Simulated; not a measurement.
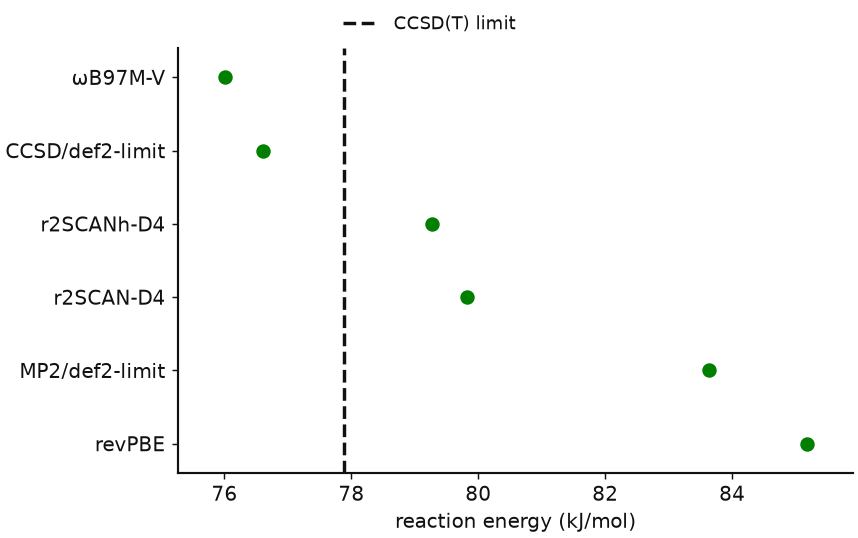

Electronic reaction energy of C₂H₅BO (BC1CO1) + BH₃O (BO) → C₂H₅BO₂ (BOC1CO1) + BH₃ (B) (SMILES in brackets) at several levels (functionals in def2-TZVPP unless a basis is named), isolated molecules at PBE0-D4 triple-zeta geometries, minima by their frequencies, no zero-point or thermal terms. The line is frozen-core CCSD(T) at the basis limit (MP2 extrapolated from triple and quadruple zeta, plus CCSD(T) less MP2 in a smaller set). No dispersion term is added to revPBE.

**Which level comes closest to the line (CCSD(T) limit), and which misses most?**

Closest CCSD/def2-limit (76.6 kJ/mol), against 77.9 kJ/mol; farthest revPBE (85.2 kJ/mol).

**Give the values.**

| level | kJ/mol | less CCSD(T) limit |
| --- | --- | --- |
| ωB97M-V | 76.0 | −1.9 |
| CCSD/def2-limit | 76.6 | −1.3 |
| r2SCANh-D4 | 79.3 | 1.4 |
| r2SCAN-D4 | 79.8 | 1.9 |
| MP2/def2-limit | 83.6 | 5.8 |
| revPBE | 85.2 | 7.3 |
| CCSD(T) limit | 77.9 | 0.0 |

Known limits of this run: one conformer of each flexible molecule.
